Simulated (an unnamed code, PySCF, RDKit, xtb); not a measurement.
# Isomers of CH3Cl3NNb, a sample narrowed down

Which of a sample of isomers of CH3Cl3NNb is the most stable in the gas at 298.15 K, and what are its properties? The sample is small against all isomers, and the most stable one of this formula need not be in it. One structure proposed beforehand is put among the starts (marked given), to see whether the search confirms or beats it.

The funnel: GFN2-xTB relaxations, single points with a density functional, relaxations at PBE0-D4/def2-SVP, harmonic vibrations (at GFN2-xTB), and a last energy at a higher level. All values are calculated.

1 further run of the same task is left out (set aside as unsound or not needed).

### Step 1. Drawing up candidates

Isomers were drawn by moving bonds and hydrogen atoms under normal valences; this is a sample, not all of them. O–O, O–halogen and N–halogen bonds and N–N–N chains are not drawn. That gives 1 candidate.

| label | SMILES | spin |
| --- | --- | --- |
| c521 | C[N]=[Nb]([Cl])([Cl])[Cl] | singlet |

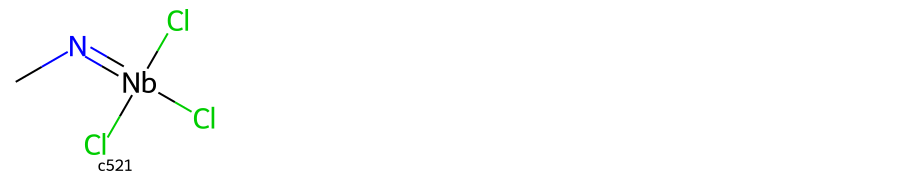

Structural formulas of the candidates.

Candidates are built by distance geometry, with a force field where one applies, in up to four conformers (letters a to d). 4 more come from a given structure, shaken or with two atoms exchanged.

### Step 2. Cheap relaxation of all starts

All 6 starts are relaxed the same way. One of them, c432 (given structure shaken), in full:

The input, start.xyz:

```xyz
9
c432
C      0.303205    -0.794947     0.353843
Cl    -1.660984    -0.070021    -2.113619
Cl     1.150911     1.839221    -2.713997
Cl    -0.594654     2.410448     0.486286
N      0.708904    -0.722690     0.121094
Nb    -0.078612     0.492669    -0.686269
H     -0.717892    -1.038789     0.822863
H      0.426421    -2.217970     0.424521
H      0.450926    -1.444453     2.229090
```

Started as:

```console
$ xtb start.xyz --gfn 2 --opt --uhf 2
```

Standard output, shortened:

```text
* xtb version 6.7.1
[...]
          :  # basis functions                  51          :
[...]
          :  # electrons                        38          :
[...]
          :  Hamiltonian                  GFN2-xTB          :
[...]
          :  net charge                          0          :
          :  unpaired electrons                  2          :
[...]
   *** convergence criteria satisfied after 54 iterations ***
[...]
   *** GEOMETRY OPTIMIZATION CONVERGED AFTER 41 ITERATIONS ***
[...]
   *** convergence criteria satisfied after 4 iterations ***
[...]
         ::                     SUMMARY                     ::
         :::::::::::::::::::::::::::::::::::::::::::::::::::::
         :: total energy             -22.212175650265 Eh    ::
         :: gradient norm              0.000771539248 Eh/a0 ::
         :: HOMO-LUMO gap              1.215888765935 eV    ::
         ::.................................................::
         :: SCC energy               -22.311637950923 Eh    ::
         :: -> isotropic ES            0.029651382741 Eh    ::
         :: -> anisotropic ES         -0.005941309979 Eh    ::
         :: -> anisotropic XC          0.001550193849 Eh    ::
         :: -> dispersion             -0.008735736994 Eh    ::
         :: repulsion energy           0.099462300658 Eh    ::
         :: add. restraining           0.000000000000 Eh    ::
         :: total charge               0.000000000000 e     ::
         :::::::::::::::::::::::::::::::::::::::::::::::::::::
[...]
        20        1.0000           -0.3641568              -9.9092 (HOMO)
        21                         -0.3194737              -8.6933 (LUMO)
[...]
     #   Z          covCN         q      C6AA      α(0)
     1   6 C        3.720    -0.033    21.286     6.590
     2  17 Cl       0.770    -0.101   102.115    15.458
     3  17 Cl       0.773    -0.222   106.011    15.750
     4  17 Cl       0.769    -0.096   101.983    15.448
     5   7 N        1.695    -0.162    25.171     7.416
     6  41 Nb       3.124     0.260   359.204    39.887
     7   1 H        0.923     0.109     1.706     2.042
     8   1 H        0.923     0.134     1.507     1.920
     9   1 H        0.923     0.112     1.683     2.029
[...]
     #   Z sym  total        # sym  WBO       # sym  WBO       # sym  WBO
 ---------------------------------------------------------------------------
     1   6 C    3.962 --     5 N    1.185     7 H    0.920     9 H    0.904
                             8 H    0.869
     2  17 Cl   1.488 --     6 Nb   1.199     5 N    0.108
     3  17 Cl   1.356 --     6 Nb   1.153
     4  17 Cl   1.503 --     6 Nb   1.220     5 N    0.102
     5   7 N    3.178 --     6 Nb   1.650     1 C    1.185     2 Cl   0.108
                             4 Cl   0.102
     6  41 Nb   5.404 --     5 N    1.650     4 Cl   1.220     2 Cl   1.199
                             3 Cl   1.153
     7   1 H    0.973 --     1 C    0.920
     8   1 H    0.962 --     1 C    0.869
     9   1 H    0.970 --     1 C    0.904
 ---------------------------------------------------------------------------
[...]
molecular dipole:
                 x           y           z       tot (Debye)
 q only:        0.045      -1.850       1.730
   full:        0.331      -0.999       0.854       3.444
molecular quadrupole (traceless):
[...]
          | TOTAL ENERGY              -22.212175650265 Eh   |
          | GRADIENT NORM               0.000771539248 Eh/α |
          | HOMO-LUMO GAP               1.215888765935 eV   |
           -------------------------------------------------
[...]
```

### Step 3. The minima found

6 of the 6 relaxations converged; the search merged 3 into others by its test of bonds and energy. 3 distinct structures remain:

| label | start | SMILES after | spin | energy (kcal/mol) |
| --- | --- | --- | --- | --- |
| c521b | drawn | C[N]=[Nb]([Cl])([Cl])[Cl] | singlet | 0.0 |
| c432 | altered | C[N]=[Nb]([Cl])([Cl])[Cl] | triplet | 48.5 |
| c990 | altered | [CH3][Cl][Nb]([N])([Cl])[Cl] ‡ | singlet | 85.8 |

‡ marks the bonded skeleton alone, with all bonds drawn single: no Lewis structure was assigned that passes a check against the bond lengths.

GFN2-xTB has no spin polarisation, so it can't rank spin states and is rough for open shells.

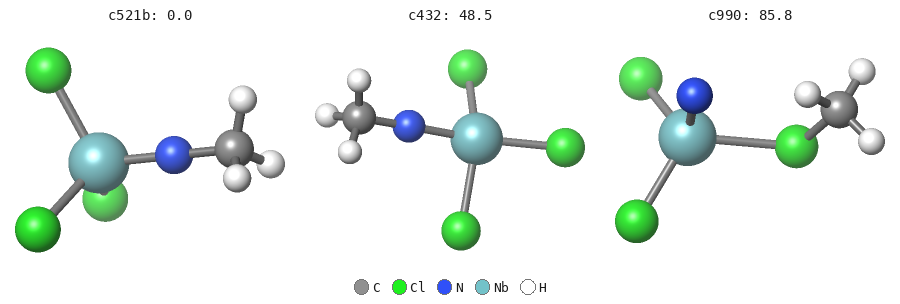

The 3 lowest minima that did not fall apart, with their GFN2-xTB energies in kcal/mol.

### Step 4. Second filter: single points

A choice of the minima (the low ones first, few conformers of a pattern, up to a cap) and the lowest that fell apart get a single point at r2SCAN-D4/def2-SVP on the tight-binding geometry, and one at HF/STO-3G for comparison. Some singlets are also tried as triplets at the same geometry (label ending in t). The first, c521b:

The input, input.yaml:

```yaml
crystal:
  periodic: [false, false, false]
  atoms:
    - {symbol: C, position_ang: [-1.231830, 0.267096, -1.020522]}
    - {symbol: Cl, position_ang: [-1.687171, 4.712406, -0.543975]}
    - {symbol: Cl, position_ang: [1.315452, 3.756229, -2.258688]}
    - {symbol: Cl, position_ang: [-1.841252, 3.616531, -3.956918]}
    - {symbol: "N", position_ang: [-1.058346, 1.593774, -1.455045]}
    - {symbol: Nb, position_ang: [-0.838847, 3.256109, -2.001842]}
    - {symbol: H, position_ang: [-0.259447, -0.227311, -0.920210]}
    - {symbol: H, position_ang: [-1.737988, 0.254274, -0.048839]}
    - {symbol: H, position_ang: [-1.838477, -0.288322, -1.744674]}
basis:
  gaussian:
    orbitals: def2-SVP
total_charge: 0
hamiltonian:
  xc: r2scan
  dispersion: d4
scf:
  lower_state_search: "off"
output: {orbitals: {seedname: orbitals}}
```

Started as:

```console
$ dft run input.yaml --threads 2 --pin off --max-ram 6090MiB --events-out events.jsonl --progress --plain --runs-dir runs
```

Standard output, shortened:

```text
Warning: RAYON_NUM_THREADS=2 ignored (pool sized by the plan → 2); use --threads N
Functional definition: r2SCAN
  name "r2SCAN"
[...]
1366 factors; their error is unknown
[...]
mean field -41684.28700581 eV, -1531.8692928389 hartree, gradient 2.2e-6 eV, S^2 0.000000; 0 other end points of the search recorded, 0 dependent functions left out
reference -41684.28703144 eV, -1531.8692937809 hartree; 40, 40 occupied and 88, 88 virtual orbitals, 1366 factors
Total energy: -41684.36546029 eV, -1531.8721759881 hartree
Checks for a lower state left out: stability, starts, cluster_reference, orbital_swaps, neighbouring_geometries, increment
```

Wall time 1.8 s (2 threads of AMD EPYC 9R45 (Zen 5), shared host); peak memory 0.19 GiB.

Relative energies in kcal/mol, each column from its lowest structure that stays in one piece:

| label | SMILES | spin | GFN2-xTB | HF/STO-3G | r2SCAN-D4/def2-SVP |
| --- | --- | --- | --- | --- | --- |
| c521b | C[N]=[Nb]([Cl])([Cl])[Cl] | singlet | 0.0 | 0.0 | 0.0 |
| c432 | C[N]=[Nb]([Cl])([Cl])[Cl] | triplet | 48.5 | 54.4 | 71.2 |
| c990 | [CH3][Cl][Nb]([N])([Cl])[Cl] ‡ | singlet | 85.8 | 99.4 | 74.8 |
| c990t | [CH3][Cl][Nb]([N])([Cl])[Cl] ‡ | triplet | – | – | 134.1 |

‡ marks the bonded skeleton alone, with all bonds drawn single: no Lewis structure was assigned that passes a check against the bond lengths.

### Step 5. Relaxing the best candidates

3 candidates are relaxed at PBE0-D4/def2-SVP (chosen among the lowest in one piece, with other spins of them). The first, c521b:

Edit input.yaml of step 4 so:

```diff
@@ -7,3 +7,3 @@
     - {symbol: Cl, position_ang: [-1.841252, 3.616531, -3.956918]}
-    - {symbol: "N", position_ang: [-1.058346, 1.593774, -1.455045]}
+    - {symbol: N, position_ang: [-1.058346, 1.593774, -1.455045]}
     - {symbol: Nb, position_ang: [-0.838847, 3.256109, -2.001842]}
@@ -15,8 +15,8 @@
     orbitals: def2-SVP
-total_charge: 0
 hamiltonian:
-  xc: r2scan
+  xc: pbe0
   dispersion: d4
 scf:
-  lower_state_search: "off"
-output: {orbitals: {seedname: orbitals}}
+  lower_state_search: off
+relax:
+  f_tol: 0.006
```

Started as:

```console
$ dft run input.yaml --threads 2 --pin off --max-ram 6090MiB --events-out events.jsonl --progress --plain --runs-dir runs
```

Standard output, shortened:

```text
Warning: RAYON_NUM_THREADS=2 ignored (pool sized by the plan → 2); use --threads N
[...]
Functional definition: PBE0
  name "PBE0"
[...]
1350 factors; integrals over basis functions are off by at most 2.6e-4 eV
[...]
mean field -41671.23339607 eV, -1531.3895815292 hartree, gradient 4.2e-6 eV, S^2 0.000000; 0 other end points of the search recorded, 0 dependent functions left out
[...]
reference -41671.23345126 eV, -1531.3895835572 hartree; 40, 40 occupied and 88, 88 virtual orbitals, 1350 factors
relax step   1: F+E_penalty+E_count = -41671.50723588 eV  Δ(F+E_penalty+E_count) = +0.000e0 eV  max|allowed force component| = 1.913e0 eV/Å  Δτ_max = 0.0000 Å  (17 SCF iters, accepted)
[...]
relax step   6: F+E_penalty+E_count = -41671.76862868 eV  Δ(F+E_penalty+E_count) = -1.588e-6 eV  max|allowed force component| = 7.859e-3 eV/Å  Δτ_max = 0.0011 Å  (14 SCF iters, accepted)
[...]
Atom 0 at    -1.222007     0.344811    -1.046300 Å, force    -0.000024     0.000038    -0.000020 eV/Å
Atom 1 at    -1.767635     4.622610    -0.381803 Å, force     0.000048    -0.000009     0.000014 eV/Å
Atom 2 at     1.437717     3.599871    -2.216464 Å, force     0.000021    -0.000009    -0.000058 eV/Å
Atom 3 at    -1.936679     3.450693    -4.026566 Å, force    -0.000048     0.000015    -0.000006 eV/Å
Atom 4 at    -1.046451     1.679705    -1.483690 Å, force     0.000085     0.000163    -0.000055 eV/Å
Atom 5 at    -0.833035     3.302076    -2.015256 Å, force    -0.000049    -0.000001     0.000053 eV/Å
Atom 6 at    -0.246314    -0.157899    -0.937932 Å, force     0.000061    -0.000046     0.000122 eV/Å
Atom 7 at    -1.735735     0.322166    -0.070592 Å, force    -0.000135    -0.000041     0.000041 eV/Å
Atom 8 at    -1.827766    -0.223247    -1.772111 Å, force     0.000042    -0.000110    -0.000091 eV/Å
Dipole moment:    -0.067982    -0.516763     0.169357 e Å
Checks for a lower state left out: stability, starts, cluster_reference, orbital_swaps, neighbouring_geometries, increment
```

It took 14 s on 2 threads of AMD EPYC 9R45 (Zen 5), shared host; peak memory 0.31 GiB.

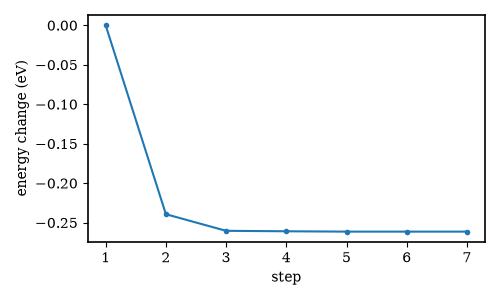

Energy along the run, all evaluated steps.

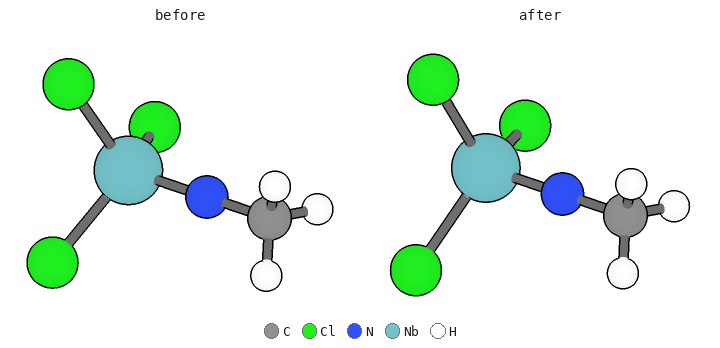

Before and after, at one scale.

After the run. Bond lengths: C1–N5 1.416 Å, Cl2–Nb6 2.299 Å, Cl3–Nb6 2.299 Å, Cl4–Nb6 2.299 Å, N5–Nb6 1.721 Å, C1–H7 1.103 Å, C1–H8 1.103 Å, C1–H9 1.103 Å. Some angles: C1–N5–Nb6 180.0°, Cl2–Nb6–Cl3 112.9°, Cl2–Nb6–Cl4 112.9°, Cl2–Nb6–N5 105.8°, Cl3–Nb6–Cl4 112.9°, Cl3–Nb6–N5 105.8°, Cl4–Nb6–N5 105.8°, N5–C1–H7 110.5°, N5–C1–H8 110.5°, N5–C1–H9 110.5°.

### Step 6. Ranking at PBE0-D4/def2-SVP

| label | spin | r2SCAN-D4/def2-SVP (kcal/mol) | PBE0-D4/def2-SVP, relaxed (kcal/mol) | time |
| --- | --- | --- | --- | --- |
| c521b | singlet | 0.0 | 0.0 | 14 s |
| c432 | triplet | 71.2 | 64.7 | 2.6 min |
| c990 | singlet | 74.8 | 70.0 | 18 s |

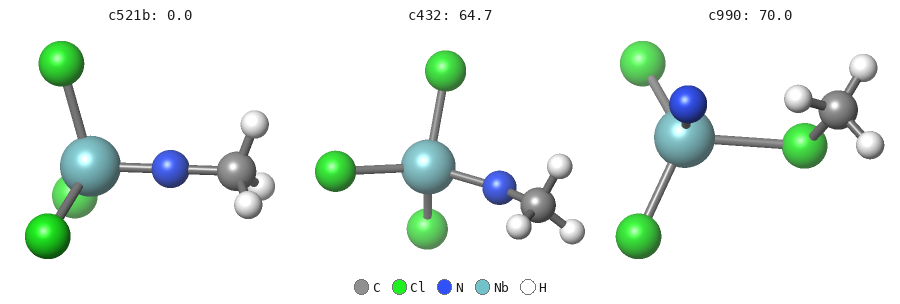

The relaxed structures, with energies at PBE0-D4/def2-SVP in kcal/mol.

### Step 7. Vibrations and thermal terms

The lowest few go on as finalists. In this search the thermal terms come from GFN2-xTB at its own nearest minimum. The first, c521b:

The input, start.xyz:

```xyz
9
c521b
C     -1.222007     0.344811    -1.046300
Cl    -1.767635     4.622610    -0.381803
Cl     1.437717     3.599871    -2.216464
Cl    -1.936679     3.450693    -4.026566
N     -1.046451     1.679705    -1.483690
Nb    -0.833035     3.302076    -2.015256
H     -0.246314    -0.157899    -0.937932
H     -1.735735     0.322166    -0.070592
H     -1.827766    -0.223247    -1.772111
```

Started as:

```console
$ xtb start.xyz --gfn 2 --ohess tight
```

Standard output, shortened:

```text
* xtb version 6.7.1
[...]
          :  # basis functions                  51          :
[...]
          :  # electrons                        38          :
[...]
          :  Hamiltonian                  GFN2-xTB          :
[...]
          :  net charge                          0          :
          :  unpaired electrons                  0          :
[...]
   *** convergence criteria satisfied after 28 iterations ***
[...]
   *** GEOMETRY OPTIMIZATION CONVERGED AFTER 6 ITERATIONS ***
[...]
   *** convergence criteria satisfied after 3 iterations ***
[...]
         ::                     SUMMARY                     ::
         :::::::::::::::::::::::::::::::::::::::::::::::::::::
         :: total energy             -22.289467638588 Eh    ::
         :: gradient norm              0.000048877049 Eh/a0 ::
         :: HOMO-LUMO gap              2.736352494750 eV    ::
         ::.................................................::
         :: SCC energy               -22.400487046230 Eh    ::
         :: -> isotropic ES            0.025475422884 Eh    ::
         :: -> anisotropic ES         -0.002311107351 Eh    ::
         :: -> anisotropic XC         -0.002139938739 Eh    ::
         :: -> dispersion             -0.008772460241 Eh    ::
         :: repulsion energy           0.111019407642 Eh    ::
         :: add. restraining           0.000000000000 Eh    ::
         :: total charge              -0.000000000000 e     ::
         :::::::::::::::::::::::::::::::::::::::::::::::::::::
[...]
        19        2.0000           -0.4086604             -11.1202 (HOMO)
        20                         -0.3081012              -8.3839 (LUMO)
[...]
molecular dipole:
                 x           y           z       tot (Debye)
 q only:       -0.208      -1.583       0.519
   full:       -0.015      -0.115       0.038       0.311
molecular quadrupole (traceless):
[...]
          | TOTAL ENERGY              -22.289467638479 Eh   |
          | TOTAL ENTHALPY            -22.235319808602 Eh   |
          | TOTAL FREE ENERGY         -22.282834635783 Eh   |
          | GRADIENT NORM               0.000048958175 Eh/α |
[...]
```

### Step 8. Thermal terms of the finalists

As xtb prints them, at 298.15 K, with its own treatment of low modes:

| label | SMILES | spin | lowest mode (cm⁻¹) | zero-point (kcal/mol) | G − E (kcal/mol) |
| --- | --- | --- | --- | --- | --- |
| c521b | C[N]=[Nb]([Cl])([Cl])[Cl] | singlet | 24 | 27.2 | 4.2 |
| c432 | C[N]=[Nb]([Cl])([Cl])[Cl] | triplet | 38 | 26.0 | 2.2 |
| c990 | [CH3][Cl][Nb]([N])([Cl])[Cl] ‡ | singlet | 26 | 26.5 | 2.4 |

‡ marks the bonded skeleton alone, with all bonds drawn single: no Lewis structure was assigned that passes a check against the bond lengths.

### Step 9. The final energy

Single points at CCSD(T)/def2-SVP + MP2/def2-TZVPP - MP2/def2-SVP on the refined geometries decide the order.

c521b, CCSD(T)/def2-SVP:

The input, input.yaml:

```yaml
crystal:
  periodic: [false, false, false]
  atoms:
    - symbol: C
      position_ang: [-1.222007, 0.344811, -1.046300]
    - symbol: Cl
      position_ang: [-1.767635, 4.622610, -0.381803]
    - symbol: Cl
      position_ang: [1.437717, 3.599871, -2.216464]
    - symbol: Cl
      position_ang: [-1.936679, 3.450693, -4.026566]
    - symbol: N
      position_ang: [-1.046451, 1.679705, -1.483690]
    - symbol: Nb
      position_ang: [-0.833035, 3.302076, -2.015256]
    - symbol: H
      position_ang: [-0.246314, -0.157899, -0.937932]
    - symbol: H
      position_ang: [-1.735735, 0.322166, -0.070592]
    - symbol: H
      position_ang: [-1.827766, -0.223247, -1.772111]
basis:
  gaussian: {orbitals: def2-SVP}
correlation: {method: ccsd_t, frozen_orbitals: {H: 0, C: 1, Cl: 5, Nb: 0, "N": 1}}
```

Started as:

```console
$ dft run input.yaml --threads 2 --pin off --max-ram 6090MiB --events-out events.jsonl --progress --plain --runs-dir runs
```

Standard output, shortened:

```text
Warning: RAYON_NUM_THREADS=2 ignored (pool sized by the plan → 2); use --threads N
Functional definition: HF
  name "HF"
[...]
1249 factors; integrals over basis functions are off by at most 1.1e-3 eV
[...]
mean field -41596.25234694 eV, -1528.6340787974 hartree, gradient 2.3e-6 eV, S^2 0.000000; 0 other end points of the search recorded, 0 dependent functions left out; unrestricted orbitals would lower it
17 core orbitals not correlated: weight in the atoms' cores, before any rotation towards them, 1.000 or more for the frozen orbitals, at most 0.000 for the correlated occupied ones
reference -41596.25234694 eV, -1528.6340787974 hartree; 23, 23 occupied and 88, 88 virtual orbitals, 1249 factors
second order -28.84537324 eV of doubles, -0.00000000 eV of singles
cycle   1  -27.58067922 eV  change     1.3e0 eV  update   2.5e-1
[...]
cycle  12  -29.03023595 eV  change   -1.3e-5 eV  update   1.4e-5
perturbative correction -1.26406955 eV, -0.0464536990 hartree
Total energy: -41626.54665243 eV, -1529.7473739900 hartree
```

Wall time 15 s (2 threads of AMD EPYC 9R45 (Zen 5), shared host); peak memory 0.84 GiB.

### Step 10. c521b at MP2/def2-TZVPP

The input, input.yaml:

```yaml
crystal:
  periodic: [false, false, false]
  atoms:
    - {symbol: C, position_ang: [-1.222007, 0.344811, -1.046300]}
    - {symbol: Cl, position_ang: [-1.767635, 4.622610, -0.381803]}
    - {symbol: Cl, position_ang: [1.437717, 3.599871, -2.216464]}
    - {symbol: Cl, position_ang: [-1.936679, 3.450693, -4.026566]}
    - {symbol: "N", position_ang: [-1.046451, 1.679705, -1.483690]}
    - {symbol: Nb, position_ang: [-0.833035, 3.302076, -2.015256]}
    - {symbol: H, position_ang: [-0.246314, -0.157899, -0.937932]}
    - {symbol: H, position_ang: [-1.735735, 0.322166, -0.070592]}
    - {symbol: H, position_ang: [-1.827766, -0.223247, -1.772111]}
basis:
  gaussian: {orbitals: def2-TZVPP}
correlation: {method: mp2, frozen_orbitals: {H: 0, C: 1, Cl: 5, Nb: 0, "N": 1}}
```

Started as:

```console
$ dft run input.yaml --threads 2 --pin off --max-ram 6090MiB --events-out events.jsonl --progress --plain --runs-dir runs
```

Standard output:

```text
Warning: RAYON_NUM_THREADS=2 ignored (pool sized by the plan → 2); use --threads N
[... 2 set-up lines as earlier in the session ...]
  exchange = exact_x
  correlation = 0
1750 factors; integrals over basis functions are off by at most 9.5e-4 eV
mean field evaluation 1: about -41603.9757 eV, gradient 6.0e1 eV
mean field evaluation 2: about -41604.2814 eV, gradient 6.1e1 eV
mean field evaluation 4: about -41612.4349 eV, gradient 4.8e0 eV
mean field evaluation 8: about -41612.5432 eV, gradient 4.9e-1 eV
mean field evaluation 16: about -41612.5448 eV, gradient 2.3e-6 eV
mean field -41612.54482305 eV, -1529.2328162512 hartree, gradient 2.3e-6 eV, S^2 0.000000; 0 other end points of the search recorded, 0 dependent functions left out; unrestricted orbitals would lower it
17 core orbitals not correlated: weight in the atoms' cores, before any rotation towards them, 1.000 or more for the frozen orbitals, at most 0.000 for the correlated occupied ones
reference -41612.54482305 eV, -1529.2328162512 hartree; 23, 23 occupied and 246, 246 virtual orbitals, 1750 factors
second order -39.05230157 eV of doubles, -0.00000000 eV of singles
Total energy: -41651.59712462 eV, -1530.6679618633 hartree
```

Run time: 6.6 s. Hardware: 2 threads of AMD EPYC 9R45 (Zen 5), shared host; peak memory 0.84 GiB.

[end of part 1 of 2]
